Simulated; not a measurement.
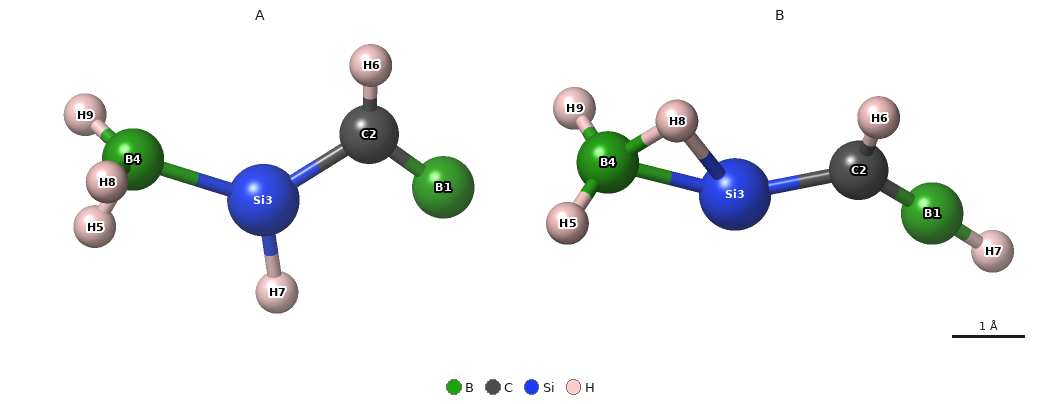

Two geometries of CH5B2Si (charge +1), drawn at one scale. One is the start of a relaxation, the other its converged end. The picture is a ball-and-stick view, seen at a tilt.

The calculation used RKS PBE-D4/def2-SVP. (force threshold 0.03 eV/Å; at most 250 steps)

### Which of the two is the end point?

Structure B is the relaxed one. H7 moves most after the best rigid fit: 2.85 Å. By element the largest moves are H 2.85 Å, Si 0.68 Å, C 0.66 Å, B 0.64 Å. Among the contacts that change: Si3–H7 1.482 → 3.899 Å, B1–H7 2.786 → 1.195 Å, Si3–H8 2.780 → 1.800 Å, B4–H8 1.189 → 1.323 Å. New bonds form, among them: B1–H7 (2.79 → 1.20 Å). Bonds break, among them: Si3–H7 (1.48 → 3.90 Å). Among the angles between lasting bonds that change: Si3–B4–H8 118.5° → 64.4°, H5–B4–H9 87.6° → 128.4°, H5–B4–H8 86.8° → 112.3°. Over 34 accepted moves (36 points after the start) the energy falls by 109.8 kcal/mol. Largest force component: 3.3 eV/Å at the start, 0.026 eV/Å at the end. The line search rejected the trial steps at points 23, 32 of the run, counted from 0. The forces were under the threshold at step 19 (counted from 0), but the run went on from there. Cost: 59 s on 2 threads of Arm Neoverse V1 (shared host).
